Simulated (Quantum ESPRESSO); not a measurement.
# Band structure of Sb

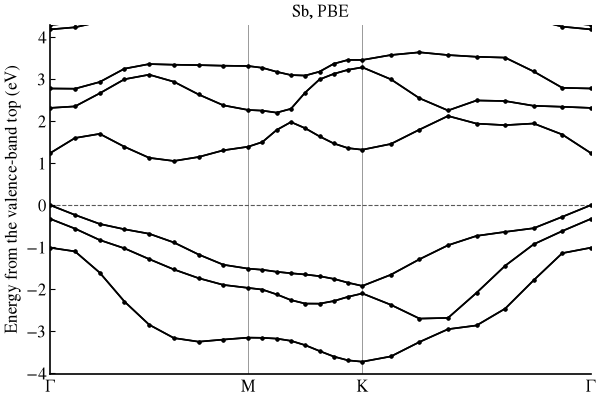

A single layer of Sb with a hexagonal cell, 1.6 Å from its lowest to its highest nuclei, with a = 4.136 Å in the plane. These bands were calculated in Quantum ESPRESSO with the PBE functional and spin–orbit coupling (a plane-wave cutoff of 1197 eV). Dots are the computed points. Zero is the top of the valence band.

Along this path the valence-band top lies at Γ and the conduction-band bottom between M and Γ (about 37 % of the way from M). That makes an indirect gap of 1.05 eV. Vertical transitions start at 1.24 eV, at Γ. The top valence bands (3 of them) reach down to −3.7 eV. Gaps from PBE tend to fall short of measured ones, often by a third or more.

Wall times in the study that this comes from, which may hold more runs than are used here (Quantum ESPRESSO's pw.x, PBE, spin-orbit, Sb, 2 atoms, cutoff 88 Ry), all on 8 MPI ranks of Intel Xeon 6975P-C (Granite Rapids), shared host:

| run | k-mesh | wall time |
| --- | --- | --- |
| SCF | 9×9×1 | 52 s |
| bands at fixed density | – | 30 s |

Each time is that of one step. Some steps read the files of earlier runs, which need not all be listed here.

[This study's Quantum ESPRESSO runs used version 7.5.]
